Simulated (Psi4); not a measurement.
# Energy and gradient calculation of SiNH₃BrCl

System: SiNH₃BrCl, SMILES N[SiH](Cl)Br.
Method: TPSSh/def2-SVP, RKS (Psi4 1.11).

The geometry comes from this level: PBE0-D4/def2-TZVP.

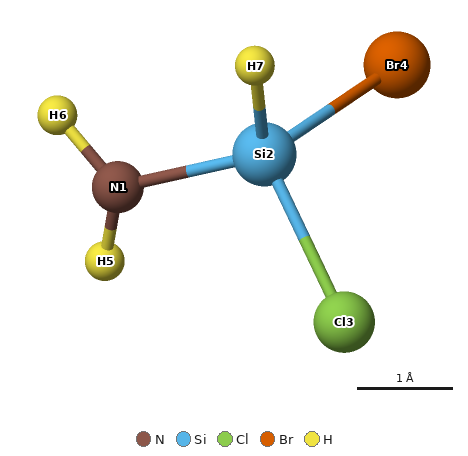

The structure (ball-and-stick view, seen at a tilt; atoms are numbered from 1 in the order of the input).

### Input (calc.dat)
```
memory 1600 mb

molecule {
  0 1
  N     -0.095600     1.096300     0.190900
  Si     0.276900    -0.535500    -0.064700
  Cl     0.094900    -1.496700     1.726200
  Br    -1.045400    -1.589300    -1.513000
  H     -0.896500     1.352400     0.746500
  H      0.080600     1.768100    -0.539800
  H      1.646300    -0.663200    -0.591700
  units angstrom
  symmetry c1
}

set basis def2-SVP
set scf_type df
set scf_initial_accelerator none

result, w = gradient("tpssh", return_wfn=True)
```

Command:
```bash
psi4 -n 1 calc.dat calc.out
```

### The program's output
```
Psi4 1.11 release

gradient() will perform analytic gradient computation.

   => Loading Basis Set <=

    Name: DEF2-SVP
    Role: ORBITAL
    Keyword: BASIS

         ---------------------------------------------------------
                                   SCF
                              RKS Reference
                        1 Threads,   1525 MiB Core
         ---------------------------------------------------------

  ==> Geometry <==

    Molecular point group: c1
    Full point group: C1

    Geometry (in Angstrom), charge = 0, multiplicity = 1:

       Center              X                  Y                   Z               Mass
    ------------   -----------------  -----------------  -----------------  -----------------
         N            0.357149509247     2.197159766828     0.559487694611    14.003074004430
         SI           0.729649509247     0.565359766828     0.303887694611    27.976926534650
         CL           0.547649509247    -0.395840233172     2.094787694611    34.968852682000
         BR          -0.592650490753    -0.488440233172    -1.144412305389    78.918337600000
         H           -0.443750490753     2.453259766828     1.115087694611     1.007825032230
         H            0.533349509247     2.868959766828    -0.171212305389     1.007825032230
         H            2.099049509247     0.437659766828    -0.223112305389     1.007825032230

  Running in c1 symmetry.

  Rotational constants: A =      0.13989  B =      0.05062  C =      0.03947 [cm^-1]
  Rotational constants: A =   4193.66560  B =   1517.63036  C =   1183.20074 [MHz]
  Nuclear repulsion =  405.522552360723807

  Charge       = 0
  Multiplicity = 1
  Electrons    = 76
  Nalpha       = 38
  Nbeta        = 38

  ==> Algorithm <==

  SCF Algorithm Type is DF.
  DIIS enabled.
  MOM disabled.
  Fractional occupation disabled.
  Guess Type is SAD.
  Energy threshold   = 1.00e-08
  Density threshold  = 1.00e-08
  Integral threshold = 1.00e-12

  ==> Primary Basis <==

  Basis Set: DEF2-SVP
    Blend: DEF2-SVP
    Number of shells: 43
    Number of basis functions: 97
    Number of Cartesian functions: 103
    Spherical Harmonics?: true
    Max angular momentum: 2

  ==> DFT Potential <==

   => LibXC <=

    Version 7.1.2

   => Composite Functional: TPSSH <=

    TPSSh Hyb-GGA Exchange-Correlation Functional

    Deriv               =              1
    GGA                 =           TRUE
    Meta                =           TRUE

    Exchange Hybrid     =           TRUE
    MP2 Hybrid          =          FALSE

   => Exchange Functionals <=

    0.9000   Tao, Perdew, Staroverov & Scuseria

   => Exact (HF) Exchange <=

    0.1000               HF

   => Correlation Functionals <=

    1.0000   Tao, Perdew, Staroverov & Scuseria

   => LibXC Density Thresholds  <==

    XC_HYB_MGGA_XC_TPSSH:  1.00E-15

   => Molecular Quadrature <=

    Radial Scheme          =       TREUTLER
    Pruning Scheme         =           NONE
    Nuclear Scheme         =       TREUTLER

    Blocking Scheme        =         OCTREE
    BS radius alpha        =              1
    Pruning alpha          =              1
    Radial Points          =             75
    Spherical Points       =            302
    Total Points           =         149205
    Total Blocks           =           1188
    Max Points             =            255
    Max Functions          =             90
    Weights Tolerance      =       1.00E-15

   => Loading Basis Set <=

    Name: (DEF2-SVP AUX)
    Role: JKFIT
    Keyword: DF_BASIS_SCF

  ==> Integral Setup <==

  DFHelper Memory: AOs need 0.049 GiB; user supplied 0.397 GiB.
  SCF_SUBTYPE=INCORE selected. In-core MEM_DF algorithm will be used.
  Using in-core AOs.

  ==> MemDFJK: Density-Fitted J/K Matrices <==

    J tasked:                   Yes
    K tasked:                   Yes
    wK tasked:                   No
    Memory [MiB]:               406
    Algorithm:                 Core
    Schwarz Cutoff:           1E-12
    Mask sparsity (%):       5.5479
    Fitting Condition:        1E-10

   => Auxiliary Basis Set <=

  Basis Set: (DEF2-SVP AUX)
    Blend: DEF2-UNIVERSAL-JKFIT
    Number of shells: 179
    Number of basis functions: 653
    Number of Cartesian functions: 834
    Spherical Harmonics?: true
    Max angular momentum: 5

  Cached 100.0% of DFT collocation blocks in 0.721 [GiB].

  Minimum eigenvalue in the overlap matrix is 9.8619807001E-03.
  Reciprocal condition number of the overlap matrix is 2.1050542686E-03.
    Using symmetric orthogonalization.

  ==> Pre-Iterations <==

  SCF Guess: Superposition of Atomic Densities via on-the-fly atomic UHF (no occupation information).

   -------------------------
    Irrep   Nso     Nmo
   -------------------------
     A         97      97
   -------------------------
    Total      97      97
   -------------------------

  ==> Iterations <==

                           Total Energy        Delta E     RMS |[F,P]|

   @DF-RKS iter SAD: -3378.32929864930793   -3.37833e+03   0.00000e+00
   @DF-RKS iter   1: -3379.36894575216456   -1.03965e+00   1.59936e-02 DIIS
   @DF-RKS iter   2: -3379.04855099800761    3.20395e-01   1.75459e-02 DIIS
   @DF-RKS iter   3: -3379.85056815961207   -8.02017e-01   3.17926e-03 DIIS
   @DF-RKS iter   4: -3379.89333809582467   -4.27699e-02   3.49320e-04 DIIS
   @DF-RKS iter   5: -3379.89363190700578   -2.93811e-04   1.81162e-04 DIIS
   @DF-RKS iter   6: -3379.89380873502887   -1.76828e-04   4.66708e-05 DIIS
   @DF-RKS iter   7: -3379.89382153497081   -1.27999e-05   1.10115e-05 DIIS
   @DF-RKS iter   8: -3379.89382212875307   -5.93782e-07   2.90555e-06 DIIS
   @DF-RKS iter   9: -3379.89382217575258   -4.69995e-08   5.37863e-07 DIIS
   @DF-RKS iter  10: -3379.89382217736238   -1.60981e-09   9.32781e-08 DIIS
   @DF-RKS iter  11: -3379.89382217740649   -4.41105e-11   1.85051e-08 DIIS
   @DF-RKS iter  12: -3379.89382217740740   -9.09495e-13   2.91728e-09 DIIS
  Energy and wave function converged.

  ==> Post-Iterations <==

   Electrons on quadrature grid:
      Ntotal   =   76.0000038542 ; deviation = 3.854e-06

    Orbital Energies [Eh]
    ---------------------

    Doubly Occupied:

       1A   -482.482619     2A   -101.351478     3A    -66.056890
       4A    -62.231991     5A    -56.033523     6A    -56.031352
       7A    -56.031307     8A    -14.265987     9A     -9.379659
      10A     -8.605212    11A     -7.132616    12A     -7.126099
      13A     -7.125817    14A     -6.427413    15A     -6.419313
      16A     -6.419149    17A     -5.290497    18A     -3.643993
      19A     -3.642278    20A     -3.639706    21A     -2.551322
      22A     -2.549073    23A     -2.548924    24A     -2.542655
      25A     -2.542636    26A     -0.851045    27A     -0.807236
      28A     -0.748362    29A     -0.528431    30A     -0.499985
      31A     -0.419620    32A     -0.385005    33A     -0.379382
      34A     -0.320211    35A     -0.313229    36A     -0.291817
      37A     -0.282472    38A     -0.263057

    Virtual:

      39A      0.010889    40A      0.023120    41A      0.038006
      42A      0.074580    43A      0.103059    44A      0.110540
      45A      0.187560    46A      0.283666    47A      0.309910
      48A      0.310904    49A      0.350968    50A      0.401723
      51A      0.428998    52A      0.502114    53A      0.508556
      54A      0.517036    55A      0.529943    56A      0.546224
      57A      0.573764    58A      0.586488    59A      0.603560
      60A      0.647615    61A      0.662811    62A      0.694885
      63A      0.723428    64A      0.734373    65A      0.745968
      66A      0.765059    67A      0.796279    68A      0.812140
      69A      0.821540    70A      0.862874    71A      0.926954
      72A      0.942703    73A      0.966955    74A      1.002041
      75A      1.015071    76A      1.034256    77A      1.136486
      78A      1.303215    79A      1.349314    80A      1.563649
      81A      1.654187    82A      1.668992    83A      1.745664
      84A      1.887511    85A      2.115181    86A      2.120620
      87A      2.148002    88A      2.586950    89A      2.596929
      90A      2.749127    91A      3.101328    92A      3.297497
      93A      3.416485    94A      3.417538    95A      3.485309
      96A      3.501614    97A      3.658786

    Final Occupation by Irrep:
              A
    DOCC [    38 ]
    NA   [    38 ]
    NB   [    38 ]

  @DF-RKS Final Energy: -3379.89382217740740

   => Energetics <=

    Nuclear Repulsion Energy =            405.5225523607238074
    One-Electron Energy =               -5503.5221857499082034
    Two-Electron Energy =                1852.1754740469787066
    DFT Exchange-Correlation Energy =    -134.0696628352024788
    Empirical Dispersion Energy =           0.0000000000000000
    VV10 Nonlocal Energy =                  0.0000000000000000
    Total Energy =                      -3379.8938221774078556

Computation Completed

Properties will be evaluated at   0.000000,   0.000000,   0.000000 [a0]

Properties computed using the SCF density matrix

 Multipole Moments:

 ------------------------------------------------------------------------------------
     Multipole            Electronic (a.u.)      Nuclear  (a.u.)        Total (a.u.)
 ------------------------------------------------------------------------------------

 L = 1.  Multiply by 2.5417464519 to convert [e a0] to [Debye]
 Dipole X            :         -6.5474551            6.5593579            0.0119027
 Dipole Y            :         -8.8890453            9.8839144            0.9948691
 Dipole Z            :         -8.5258143            8.4065691           -0.1192452
 Magnitude           :                                                    1.0020607

 ------------------------------------------------------------------------------------

	total time  =         14 seconds =       0.23 minutes

         ------------------------------------------------------------
                                   SCF GRAD
         ------------------------------------------------------------

  ==> Geometry <==

    Molecular point group: c1
    Full point group: C1

    Geometry (in Angstrom), charge = 0, multiplicity = 1:

       Center              X                  Y                   Z               Mass
    ------------   -----------------  -----------------  -----------------  -----------------
         N            0.357149509247     2.197159766828     0.559487694611    14.003074004430
         SI           0.729649509247     0.565359766828     0.303887694611    27.976926534650
         CL           0.547649509247    -0.395840233172     2.094787694611    34.968852682000
         BR          -0.592650490753    -0.488440233172    -1.144412305389    78.918337600000
         H           -0.443750490753     2.453259766828     1.115087694611     1.007825032230
         H            0.533349509247     2.868959766828    -0.171212305389     1.007825032230
         H            2.099049509247     0.437659766828    -0.223112305389     1.007825032230

  Nuclear repulsion =  405.522552360723807

  ==> Basis Set <==

  Basis Set: DEF2-SVP
    Blend: DEF2-SVP
    Number of shells: 43
    Number of basis functions: 97
    Number of Cartesian functions: 103
    Spherical Harmonics?: true
    Max angular momentum: 2

  ==> DFJKGrad: Density-Fitted SCF Gradients <==

    Gradient:                    1
    J tasked:                  Yes
    K tasked:                  Yes
    wK tasked:                  No
    Integrals threads:           1
    Memory [MiB]:             1144
    Schwarz Cutoff:          1E-12
    Fitting Condition:       1E-10

   => Auxiliary Basis Set <=

  Basis Set: (DEF2-SVP AUX)
    Blend: DEF2-UNIVERSAL-JKFIT
    Number of shells: 179
    Number of basis functions: 653
    Number of Cartesian functions: 834
    Spherical Harmonics?: true
    Max angular momentum: 5

  ==> DFT Potential <==

   => LibXC <=

    Version 7.1.2

   => Composite Functional: TPSSH <=

    TPSSh Hyb-GGA Exchange-Correlation Functional

    Deriv               =              1
    GGA                 =           TRUE
    Meta                =           TRUE

    Exchange Hybrid     =           TRUE
    MP2 Hybrid          =          FALSE

   => Exchange Functionals <=

    0.9000   Tao, Perdew, Staroverov & Scuseria

   => Exact (HF) Exchange <=

    0.1000               HF

   => Correlation Functionals <=

    1.0000   Tao, Perdew, Staroverov & Scuseria

   => LibXC Density Thresholds  <==

    XC_HYB_MGGA_XC_TPSSH:  1.00E-15

   => Molecular Quadrature <=

    Radial Scheme          =       TREUTLER
    Pruning Scheme         =           NONE
    Nuclear Scheme         =       TREUTLER

    Blocking Scheme        =         OCTREE
    BS radius alpha        =              1
    Pruning alpha          =              1
    Radial Points          =             75
    Spherical Points       =            302
    Total Points           =         149205
    Total Blocks           =           1188
    Max Points             =            255
    Max Functions          =             90
    Weights Tolerance      =       1.00E-15

  -Total Gradient:
     Atom            X                  Y                   Z
    ------   -----------------  -----------------  -----------------
       1       -0.003248317162    -0.001941923437    -0.003089047385
       2       -0.006003034832     0.003734679391     0.005835664012
       3        0.000913564098     0.004644483318    -0.008786664418
       4        0.003691223973     0.003094724718     0.004074451888
       5        0.007043346595    -0.002789620954    -0.004632699203
       6       -0.001437723462    -0.006472208628     0.005993776993
       7       -0.000835327566    -0.000146079339     0.000559460527

	total time  =          2 seconds =       0.03 minutes

    Psi4 run time: 0:00:16.66
```

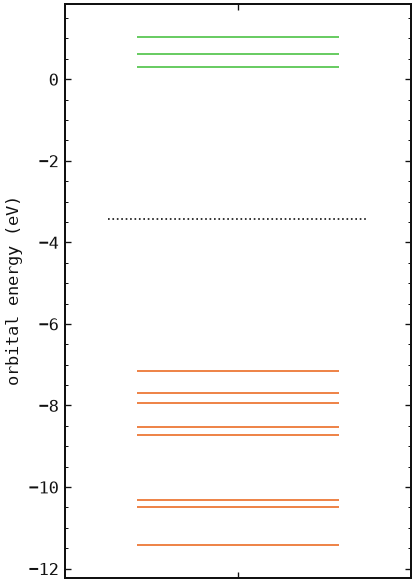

Orbital energies near the frontier; the dotted line parts filled from empty levels, and levels within 0.02 eV of each other stand side by side. Highest filled −7.16 eV, lowest empty 0.30 eV, 7.46 eV apart.

### Results in brief

| quantity | value |
| --- | --- |
| outcome | converged |
| total energy | −3379.893822 hartree |
| basis functions | 97 |
| largest force | 0.513 eV/Å |
| HOMO | −7.16 eV |
| LUMO | 0.30 eV |
| dipole moment | 2.55 D |
| hardware | 1 thread of Intel Xeon (Sapphire Rapids), 64 GiB of memory available, shared host |
| wall time | 19 s |
| peak memory | 1 GiB |
